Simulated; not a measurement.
# Simulated STM of W(100)-c(2x2)-S, hollow site, part 3 of 3

Wanted: filled- and empty-state images of W(100)-c(2x2)-S, hollow site.

Plane-wave DFT, PBEsol, built-in PAW (the session's first sound run).

So far, work function, upper face (eV): step 2 (relaxation) 3.96; step 3 (images and spectra) 3.92.

**5. The same run with other settings: efield.ramp_width = 0.15**

Level of this step: plane-wave DFT, PBEsol, built-in PAW; Tersoff-Hamann images.

Another changed input: it repeats the earlier run that gave the images with efield.ramp_width from 0.06 to 0.15; its output block differs too.

The input, input.yaml:

```yaml
crystal:
  lattice:
    - [4.4689148571, 0.0, 0.0]
    - [0.0, 4.4689148571, 0.0]
    - [0.0, 0.0, 24.8760385599]
  atoms:
    - { symbol: W, position: [0.0, 0.0, 0.3416942766] }
    - { symbol: W, position: [0.5, 0.5, 0.3416942766] }
    - { symbol: W, position: [0.0, 0.5, 0.4052092127] }
    - { symbol: W, position: [0.5, 0.0, 0.4052092127] }
    - { symbol: W, position: [0.0, 0.0, 0.4673095614] }
    - { symbol: W, position: [0.5, 0.5, 0.4673095614] }
    - { symbol: W, position: [0.0, 0.5, 0.5319616324] }
    - { symbol: W, position: [0.5, 0.0, 0.5295303137] }
    - { symbol: W, position: [0.0, 0.0, 0.591417512] }
    - { symbol: W, position: [0.5, 0.5, 0.591417512] }
    - { symbol: S, position: [0.5, 0.0, 0.6345999085] }
kpoints:
  mp_grid: { grid: [14, 14, 1] }
hamiltonian:
  xc: pbesol
scf:
  occupations: { method: fermi_dirac, width: 0.05 }
  convergence: { dr2_threshold: 1.0e-09 }
  n_extra_bands: 23
efield:
  axis: 3
  dipole_correction: true
  ramp_position: 0.97
  ramp_width: 0.15
output:
  band_densities: [{ e_range: [-0.5, 0] }, { e_range: [0, 0.5] }]
  write_potential: true
  write_density: true
  volumetric_format: npy
```

Started as:

```console
$ dft run input.yaml --threads 4 --pin off --max-ram 6144MiB --backend cpu --events-out ev --progress --plain --runs-dir out
```

Numbers of over 12 decimals in the logs are rounded to 6 here.

Output:

```text
[...]
Crystal: 11 atoms, lattice volume = 496.804 Å³
Basis set: ecut = 420 eV, 9795 PW (Γ)
Bands: 96, of which v1, the nominal top of the filled ones, is band 73 counted from 1 (72 counted from 0)
Symmetry: 8 space group operations
[...]
k-points: 36 of 196
[...]
SCF iter   1: F=—  HF=-103443.291991 eV  |F-HF|=—  |Δ(HF+E_count)|=         —  Δρ=6.65e-3  dr2=8.17e-1  ethr=1.77e-3  p=0.067 e·Å  D=2.43e-2 V/Å  ΔV_dip=-0.60 eV  dr2_dipole=1.19e-1  V_vac-E_F(+/−)=3.84/4.45 eV  ⟨swp⟩=8.9  Hψ=16531  notcnv=0  defer=218
[...]
SCF iter  11: F=-103443.232711 eV  HF=-103443.232711 eV  |F-HF|=2.18e-10  |Δ(HF+E_count)|=   4.15e-9  Δρ=1.91e-7  dr2=2.99e-10  ethr=1.00e-12  p=0.054 e·Å  D=1.97e-2 V/Å  ΔV_dip=-0.49 eV  dr2_dipole=2.17e-11  V_vac-E_F(+/−)=3.92/4.41 eV  ⟨swp⟩=14.9  Hψ=12924  notcnv=0
WARN: efield: at this solve's end the planar-averaged density reaches 3.67e-5 e/Å³ inside the ramp window [0.9298, 0.1602] (bound 1e-5 e/Å³); the window's nearer edge stands 4.51 Å from this solve's nearest atom along the axis. Its work functions, free energy, forces, stress, dipole, levels and responses can be off, and this figure does not tell by how much. A short vacuum, a low `basis.ecutwfc` or `basis.ecutrho_ratio` and negative occupations (`scf.occupations.method`) can put density there. See the manual's quickstart, § The vacuum guard
SCF 1 converged in 11 iterations: F = -103443.232711 eV  dr2 = 2.99e-10
[...]
SCF converged after 11 iterations
Free energy (F): -103443.232711 eV
[...]
Internal energy: -103443.153425 eV  (E = F + TS)
E sigma→0 (E₀):  -103443.193068 eV
Entropy (-TS):   -0.079286 eV (-7.208 meV/atom)
Fermi energy:    4.886615 eV
Dipole field:    D = 0.019744 V/Å  (p = 0.054208 e·Å, saw-weighted, corrected)
Work function:   Φ+ = 3.9229 eV   Φ− = 4.4135 eV
[...]
Vacuum region:   at the solve's end the planar-averaged density reaches 3.67e-5 e/Å³ inside the ramp window [0.9298, 0.1602] (bound 1e-5 e/Å³)
[...]
--- Band table (eV; the first three rows and the last of 36) ---
  k-point 0: bands = [... 69 lower, 4.3081, 4.6388, 4.7564, 4.8347, 4.8347, 5.8040, 6.1258, 6.3302, ... 19 higher]
  k-point 1: bands = [... 69 lower, 4.3829, 4.4136, 4.7208, 4.9202, 5.1088, 5.7733, 6.0410, 6.1349, ... 19 higher]
  k-point 2: bands = [... 69 lower, 4.2867, 4.4417, 4.7244, 5.1811, 5.3120, 5.6190, 5.8672, 6.0658, ... 19 higher]
  k-point 35: bands = [... 69 lower, 4.1961, 4.5004, 4.7201, 4.7615, 4.8393, 4.8393, 5.5563, 5.6260, ... 19 higher]
--- Band densities, each state counted as filled ---
  window                                       electrons  max residual (eV)  cut levels
  e_range: [-0.5, 0]                            5.010204             5.4e-6           0
  e_range: [0, 0.5]                             4.428571             6.2e-5           0
```

Wall time 19 s (4 threads of AMD EPYC 9R45, shared host); peak memory 2.5 GiB; 75 s of CPU time.

Numbers from this step:

```
dipole along the normal        : 0.05421 e·Å
step between the vacuum levels : -0.4906 eV
```

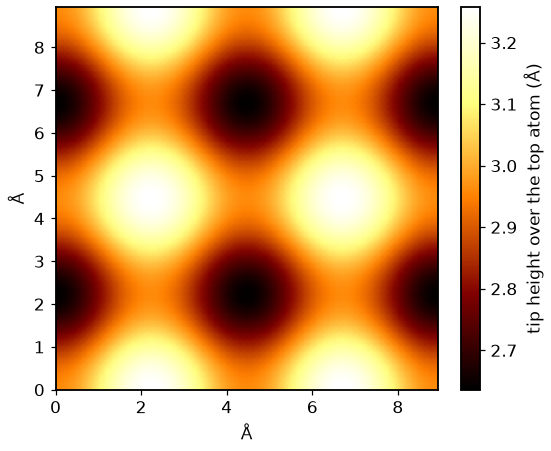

Tip height over the top atom over a1 and a2. Constant current at the density 3.249e-05 e/Å^3, sample bias -0.5 V. The cell is repeated, with its origin at the lower left corner.

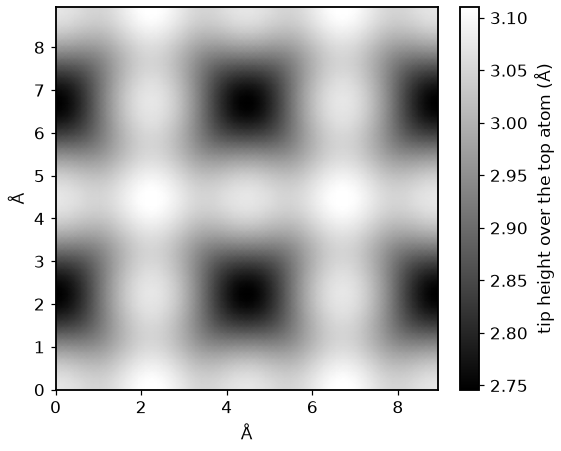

Tip height over the top atom over a1 and a2. Constant current at the density 5.375e-05 e/Å^3, sample bias +0.5 V. The cell is repeated, with its origin at the lower left corner.

| quantity | this run | earlier run | difference |
| --- | --- | --- | --- |
| work function, upper face (eV) | 3.923 | 3.923 | 3.0e-4 |
| work function, lower face (eV) | 4.414 | 4.414 | -7.8e-4 |
| dipole along the normal (e·Å) | 0.05421 | 0.05427 | -6.3e-5 |
| decay constant at -0.5 V (Å⁻¹) | 1.284 | 1.284 | 2.3e-5 |
| corrugation at -0.5 V, setpoint from 3 Å (Å) | 0.6256 | 0.6256 | -1.3e-6 |
| decay constant at +0.5 V (Å⁻¹) | 1.268 | 1.268 | 2.0e-5 |
| corrugation at +0.5 V, setpoint from 3 Å (Å) | 0.3677 | 0.3677 | 2.8e-6 |

Nothing in the table moves by 0.01 in its unit (for the dipole 0.5 % and 5e-5 e·Å).

**6. Outcome**

```json
{
 "work function": "3.92 eV",
 "filled states, sample bias -0.1 V, setpoint the mean density at 3 Å": "corrugation 0.91 Å, highest over S",
 "filled states, sample bias -0.1 V, setpoint the mean density at 4.5 Å": "corrugation 0.50 Å, highest over S",
 "filled states, sample bias -0.5 V, setpoint the mean density at 3 Å": "corrugation 0.63 Å, highest over S",
 "filled states, sample bias -0.5 V, setpoint the mean density at 4.5 Å": "corrugation 0.32 Å, highest over S",
 "filled states, sample bias -1 V, setpoint the mean density at 3 Å": "corrugation 0.63 Å, highest over S",
 "filled states, sample bias -1 V, setpoint the mean density at 4.5 Å": "corrugation 0.37 Å, highest over S",
 "empty states, sample bias +0.1 V, setpoint the mean density at 3 Å": "corrugation 0.27 Å, highest over W",
 "empty states, sample bias +0.1 V, setpoint the mean density at 4.5 Å": "corrugation 0.17 Å, highest over W",
 "empty states, sample bias +0.5 V, setpoint the mean density at 3 Å": "corrugation 0.37 Å, highest over S",
 "empty states, sample bias +0.5 V, setpoint the mean density at 4.5 Å": "corrugation 0.11 Å, highest over W",
 "empty states, sample bias +1 V, setpoint the mean density at 3 Å": "corrugation 0.31 Å, highest over S",
 "empty states, sample bias +1 V, setpoint the mean density at 4.5 Å": "corrugation 0.032 Å, highest over W"
}
```

In words: The bright spots lie over S in the filled states and over W or, by bias and height, over S in the empty states, with corrugations from 0.032 to 0.91 Å. Between 3 and 5 Å the density falls as exp(−2κz) with κ from 1.16 to 1.32 Å⁻¹, so the current drops by a factor of 10 to 14 per ångström. Windows of 0.1 eV or less hold few states of the mesh, so their images are sensitive to sampling. The Tersoff-Hamann model takes an s-wave tip and leaves out forces between tip and sample. The in-plane cell was held at the value typed in, not relaxed. Spin-orbit coupling is left out, which matters for the bands of elements this heavy.

[Logs are printed without paths, hosts, clocks, repeated set-up lines and the standing remarks that a program may print on its own settings, such as how far it seeks lower states.]

[Hosts, paths, dates, database ids (printed as entryN), source tags and the programs' standing remarks are cut or masked in the printed files.]
